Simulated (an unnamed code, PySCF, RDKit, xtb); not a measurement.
# Solving C4H10BF, step by step, part 3 of 3

Only the formula C4H10BF is given. Aim: find the structure of lowest free energy at 298.15 K, then its properties.

xtb, the unnamed code and PySCF; isolated molecules. The steps go on from the part before.

## 15. Electronic excitations (TD-CAM-B3LYP/def2-SVPD)

An in-house driver calls PySCF's response routines at TD-CAM-B3LYP/def2-SVPD; it has no typed input.

What it wrote:

```text
coarse grid: 12720 points
cycle   1  E = -282.7762858234  dE =  4.207e-01  |g| = 5.243e-01  |ddm| = 5.392e+00
cycle   2  E = -282.7771186259  dE = -8.328e-04  |g| = 5.937e-01  |ddm| = 1.216e+00
cycle   3  E = -282.8351200550  dE = -5.800e-02  |g| = 6.630e-02  |ddm| = 5.061e-01
cycle   4  E = -282.8358557758  dE = -7.357e-04  |g| = 2.771e-02  |ddm| = 1.055e-01
cycle   5  E = -282.8360346046  dE = -1.788e-04  |g| = 3.105e-03  |ddm| = 3.663e-02
cycle   6  E = -282.8360368985  dE = -2.294e-06  |g| = 9.973e-04  |ddm| = 6.243e-03
final grid: 121368 points
cycle   7  E = -282.8838795946  dE = -3.990e-05  |g| = 4.089e-03  |ddm| = 7.043e-02
cycle   8  E = -282.8838805258  dE = -9.312e-07  |g| = 3.705e-03  |ddm| = 1.228e-02
cycle   9  E = -282.8838838838  dE = -3.358e-06  |g| = 1.762e-04  |ddm| = 4.612e-03
cycle  10  E = -282.8838838895  dE = -5.705e-09  |g| = 1.281e-04  |ddm| = 4.864e-04
cycle  11  E = -282.8838838928  dE = -3.320e-09  |g| = 2.532e-05  |ddm| = 1.624e-04
cycle  12  E = -282.8838838930  dE = -1.246e-10  |g| = 1.039e-05  |ddm| = 3.777e-05
converged SCF energy = -282.8838838930

Static polarisability (au): isotropic 63.596, principal 54.633 63.279 72.876

Singlet excitations
state   eV       nm        f      main configurations
  1   6.6460    186.6   0.00009   H->L+1 0.94
  2   7.8777    157.4   0.03534   H->L 0.94
  3   8.7460    141.8   0.01095   H-1->L 0.49, H-1->L+1 0.34
  4   8.7816    141.2   0.01384   H-1->L+1 0.56, H-1->L 0.28
  5   8.8206    140.6   0.00032   H-2->L+1 0.83
  6   8.9892    137.9   0.01867   H->L+2 0.68, H-3->L 0.09
  7   9.0451    137.1   0.00686   H->L+3 0.85
  8   9.1977    134.8   0.01654   H-2->L 0.59, H-2->L+2 0.17, H->L+3 0.09

Triplet excitations (Tamm-Dancoff, eV): 6.1511 7.7334 8.2688
```

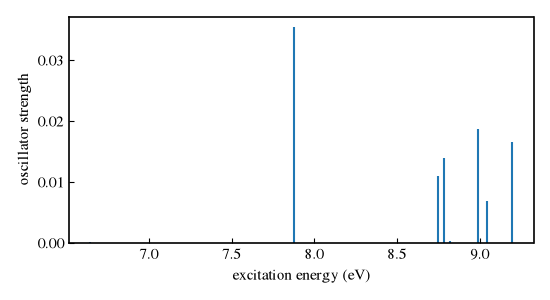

Vertical excitations as sticks.

The roots found:

| excited state | energy (eV) | strength |
| --- | --- | --- |
| 1 | 6.646 | 0.0001 |
| 2 | 7.878 | 0.0353 |
| 3 | 8.746 | 0.0109 |
| 4 | 8.782 | 0.0138 |
| 5 | 8.821 | 0.0003 |
| 6 | 8.989 | 0.0187 |
| 7 | 9.045 | 0.0069 |
| 8 | 9.198 | 0.0165 |

## 16. NMR shieldings (GIAO PBE0/pcSseg-1)

An in-house driver calls PySCF's response routines at GIAO PBE0/pcSseg-1; it has no typed input.

What it wrote:

```text
coarse grid: 12720 points
cycle   1  E = -282.7448402755  dE =  3.132e-01  |g| = 5.870e-01  |ddm| = 3.247e+00
cycle   2  E = -282.7174501034  dE =  2.739e-02  |g| = 7.441e-01  |ddm| = 9.744e-01
cycle   3  E = -282.8180961860  dE = -1.006e-01  |g| = 7.857e-02  |ddm| = 5.426e-01
cycle   4  E = -282.8191476639  dE = -1.051e-03  |g| = 2.472e-02  |ddm| = 6.347e-02
cycle   5  E = -282.8192657882  dE = -1.181e-04  |g| = 4.191e-03  |ddm| = 2.003e-02
cycle   6  E = -282.8192693507  dE = -3.563e-06  |g| = 1.520e-03  |ddm| = 4.618e-03
final grid: 121368 points
cycle   7  E = -282.8572049175  dE = -3.838e-05  |g| = 8.489e-03  |ddm| = 2.174e-02
cycle   8  E = -282.8571987627  dE =  6.155e-06  |g| = 9.844e-03  |ddm| = 1.436e-02
cycle   9  E = -282.8572232723  dE = -2.451e-05  |g| = 4.526e-04  |ddm| = 7.680e-03
cycle  10  E = -282.8572233073  dE = -3.503e-08  |g| = 1.893e-04  |ddm| = 4.924e-04
cycle  11  E = -282.8572233133  dE = -6.009e-09  |g| = 5.152e-05  |ddm| = 1.428e-04
cycle  12  E = -282.8572233137  dE = -4.006e-10  |g| = 1.502e-05  |ddm| = 4.007e-05
converged SCF energy = -282.8572233137

GIAO shielding tensors (ppm)
atom      isotropic    diamagn.    paramagn.     s11        s22        s33       span
  0 C      165.348     244.233     -78.886    152.235    158.642    185.166     32.931
  1 C      163.522     247.789     -84.267    155.719    163.913    170.934     15.214
  2 C      157.895     255.500     -97.605    146.621    149.733    177.330     30.709
  3 C      178.985     256.337     -77.352    159.559    182.871    194.524     34.965
  4 B       38.418     188.773    -150.355    -32.892     66.322     81.824    114.716
  5 F      181.248     466.707    -285.458      4.286     95.382    444.076    439.790
  6 H       30.406      28.752       1.655     26.584     28.409     36.226      9.642
  7 H       30.050      27.428       2.622     25.451     27.462     37.237     11.786
  8 H       30.413      27.853       2.560     26.605     28.413     36.221      9.615
  9 H       30.027      33.487      -3.460     24.902     30.107     35.072     10.171
 10 H       30.017      32.370      -2.353     24.836     30.163     35.052     10.216
 11 H       30.509      32.957      -2.448     26.265     30.250     35.013      8.748
 12 H       30.546      31.486      -0.940     26.365     30.237     35.036      8.671
 13 H       30.622      30.976      -0.355     26.391     30.130     35.345      8.954
 14 H       30.791      29.284       1.507     26.675     28.352     37.346     10.672
 15 H       30.575      32.929      -2.354     26.278     30.304     35.143      8.865
```

Isotropic shieldings, averaged over atoms that the bond graph makes equivalent (absolute, not shifts):

| atoms | shielding (ppm) |
| --- | --- |
| C1 | 165.3 |
| C2 | 163.5 |
| C3 | 157.9 |
| C4 | 179.0 |
| B5 | 38.4 |
| F6 | 181.2 |
| H7, H8, H9 | 30.29 |
| H10, H11 | 30.02 |
| H12, H13 | 30.53 |
| H14, H15, H16 | 30.66 |

## 17. The cation at the same geometry (PBE0/def2-SVPD)

input.yaml

```yaml
crystal:
  periodic: [false, false, false]
  atoms:
    - symbol: C
      position_ang: [-0.595944, -2.821524, 0.420066]
    - symbol: C
      position_ang: [-0.443373, -1.325674, 0.648049]
    - symbol: C
      position_ang: [-1.146096, -0.472076, -0.401278]
    - symbol: C
      position_ang: [-0.337756, 1.852592, 0.908677]
    - symbol: B
      position_ang: [-1.058926, 1.089710, -0.253749]
    - symbol: F
      position_ang: [-1.663063, 1.809668, -1.206233]
    - symbol: H
      position_ang: [-0.183852, -3.119315, -0.557811]
    - symbol: H
      position_ang: [-0.076814, -3.408632, 1.193213]
    - symbol: H
      position_ang: [-1.656963, -3.119672, 0.431151]
    - symbol: H
      position_ang: [0.629941, -1.067897, 0.673098]
    - symbol: H
      position_ang: [-0.827652, -1.068101, 1.650517]
    - symbol: H
      position_ang: [-0.778230, -0.722570, -1.415811]
    - symbol: H
      position_ang: [-2.224105, -0.725394, -0.447245]
    - symbol: H
      position_ang: [-0.786486, 1.567725, 1.875997]
    - symbol: H
      position_ang: [-0.379667, 2.945977, 0.807557]
    - symbol: H
      position_ang: [0.717601, 1.537836, 0.973507]
basis:
  gaussian:
    orbitals: def2-SVPD
total_charge: 1
magnetization:
  spin_polarized: true
  initial_magnetization: 1
hamiltonian:
  xc: pbe0
```

Run with:

```console
$ dft run input.yaml --threads 2 --pin off --max-ram 4350MiB --events-out events.jsonl --progress --plain --runs-dir runs
```

What it wrote (excerpt; [...] marks lines left out):

```text
Warning: RAYON_NUM_THREADS=2 ignored (pool sized by the plan → 2); use --threads N
[... 2 set-up lines as earlier in the session ...]
[...]
1660 factors; their error is unknown
[...]
mean field -7682.08810142 eV, -282.3115306207 hartree, gradient 1.5e-5 eV, S^2 0.753403; 5 other end points of the search recorded, 0 dependent functions left out
reference -7682.08813982 eV, -282.3115320321 hartree; 24, 23 occupied and 179, 180 virtual orbitals, 1660 factors
Total energy: -7682.08813982 eV, -282.3115320321 hartree
```

It took 20 s on 2 threads of Arm Neoverse V1, shared host; peak memory 0.7 GiB.

Difference from the parent: 10.43 eV.

## 18. The anion at the same geometry (PBE0/def2-SVPD)

input.yaml

```yaml
basis:
  gaussian: {orbitals: def2-SVPD}
crystal:
  periodic: [false, false, false]
  atoms:
    - {symbol: C, position_ang: [-0.595944, -2.821524, 0.420066]}
    - {symbol: C, position_ang: [-0.443373, -1.325674, 0.648049]}
    - {symbol: C, position_ang: [-1.146096, -0.472076, -0.401278]}
    - {symbol: C, position_ang: [-0.337756, 1.852592, 0.908677]}
    - {symbol: B, position_ang: [-1.058926, 1.089710, -0.253749]}
    - {symbol: F, position_ang: [-1.663063, 1.809668, -1.206233]}
    - {symbol: H, position_ang: [-0.183852, -3.119315, -0.557811]}
    - {symbol: H, position_ang: [-0.076814, -3.408632, 1.193213]}
    - {symbol: H, position_ang: [-1.656963, -3.119672, 0.431151]}
    - {symbol: H, position_ang: [0.629941, -1.067897, 0.673098]}
    - {symbol: H, position_ang: [-0.827652, -1.068101, 1.650517]}
    - {symbol: H, position_ang: [-0.778230, -0.722570, -1.415811]}
    - {symbol: H, position_ang: [-2.224105, -0.725394, -0.447245]}
    - {symbol: H, position_ang: [-0.786486, 1.567725, 1.875997]}
    - {symbol: H, position_ang: [-0.379667, 2.945977, 0.807557]}
    - {symbol: H, position_ang: [0.717601, 1.537836, 0.973507]}
total_charge: -1
magnetization: {spin_polarized: true, initial_magnetization: 1}
hamiltonian: {xc: pbe0}
scf: {lower_state_search: off}
```

Run with:

```console
$ dft run input.yaml --threads 2 --pin off --max-ram 4350MiB --events-out events.jsonl --progress --plain --runs-dir runs
```

What it wrote (excerpt; [...] marks lines left out):

```text
Warning: RAYON_NUM_THREADS=2 ignored (pool sized by the plan → 2); use --threads N
[... 2 set-up lines as earlier in the session ...]
[...]
1660 factors; their error is unknown
[...]
mean field -7691.13845606 eV, -282.6441250193 hartree, gradient 6.9e-6 eV, S^2 0.750176; 0 other end points of the search recorded, 0 dependent functions left out
reference -7691.13850434 eV, -282.6441267937 hartree; 25, 24 occupied and 178, 179 virtual orbitals, 1660 factors
Total energy: -7691.13850434 eV, -282.6441267937 hartree
Checks for a lower state left out: stability, starts, cluster_reference, orbital_swaps, neighbouring_geometries, increment
```

Run time: 9.3 s. Hardware: 2 threads of Arm Neoverse V1, shared host; peak memory 0.67 GiB.

Parent less the species with the added electron: -1.38 eV. The extra electron isn't bound at this geometry, so the number measures the basis, not the molecule.

## 19. The triplet at the same geometry (PBE0/def2-SVPD)

Edit input.yaml of step 18 so:

```diff
@@ -1,3 +1 @@
-basis:
-  gaussian: {orbitals: def2-SVPD}
 crystal:
@@ -21,5 +19,5 @@
     - {symbol: H, position_ang: [0.717601, 1.537836, 0.973507]}
-total_charge: -1
-magnetization: {spin_polarized: true, initial_magnetization: 1}
+basis:
+  gaussian: {orbitals: def2-SVPD}
+magnetization: {spin_polarized: true, initial_magnetization: 2}
 hamiltonian: {xc: pbe0}
-scf: {lower_state_search: off}
```

Run with:

```console
$ dft run input.yaml --threads 2 --pin off --max-ram 4350MiB --events-out events.jsonl --progress --plain --runs-dir runs
```

What it wrote (excerpt; [...] marks lines left out):

```text
Warning: RAYON_NUM_THREADS=2 ignored (pool sized by the plan → 2); use --threads N
[... 2 set-up lines as earlier in the session ...]
[...]
1660 factors; their error is unknown
[...]
mean field -7686.53285225 eV, -282.4748722013 hartree, gradient 5.8e-5 eV, S^2 2.004365; 0 other end points of the search recorded, 0 dependent functions left out
reference -7686.53289202 eV, -282.4748736625 hartree; 25, 23 occupied and 178, 180 virtual orbitals, 1660 factors
Total energy: -7686.53289202 eV, -282.4748736625 hartree
```

Wall time 12 s (2 threads of Arm Neoverse V1, shared host); peak memory 0.69 GiB.

It lies 5.99 eV above the singlet.

## 20. Results

This closing draws on all 3 parts.

| quantity | value |
| --- | --- |
| lowest structure found | CCCB(C)F, singlet, C1 |
| next finalist | CCCB(C)F, singlet, 1.1 kcal/mol higher in G |
| share at equilibrium, among the finalists | 78.6 % |
| funnel | 157 starts, 115 minima at GFN2-xTB, 16 screening runs, 6 relaxed, 4 ranked |
| harmonic wavenumbers, lowest and highest (PBE0-D3(BJ)/def2-SVP) | 14 and 3177 cm⁻¹ |
| rotational constants, same geometry | 0.2262, 0.05555, 0.04612 cm⁻¹ |
| dipole moment (PBE0/def2-SVPD) | 1.46 D |
| HOMO energy (PBE0/def2-SVPD) | -8.40 eV |
| LUMO energy (PBE0/def2-SVPD) | 0.02 eV |
| HOMO–LUMO gap (PBE0/def2-SVPD) | 8.42 eV |
| lowest excitation (TD-CAM-B3LYP/def2-SVPD) | 6.65 eV (f = 0.000) |
| strongest of the states computed, same level | 7.88 eV (f = 0.035) |
| lowest triplet excitation, same level, Tamm-Dancoff | 6.15 eV |
| vertical ionisation energy | 10.43 eV |
| vertical electron affinity | -1.38 eV (unbound: the value depends on the basis) |
| vertical triplet less singlet | +5.99 eV |

What this shows: The search ends on `CCCB(C)F`. The next finalist is drawn with the same bonds. At 1.1 kcal/mol the two aren't resolved. HF/STO-3G, r2SCAN-D4/def2-SVP, PBE0-D3(BJ)/def2-SVP, HF/def2-SVP and MP2/def2-SVP already put its bonding pattern lowest among the structures in one piece; GFN2-xTB favours the singlet CC(C)CBF (c075b, not a finalist). 15 minima inside the window were never screened. Lowest found is not proven lowest: the search is finite, and each finalist counts with one conformer. Patterns outside the rules of the enumeration were met only by chance.
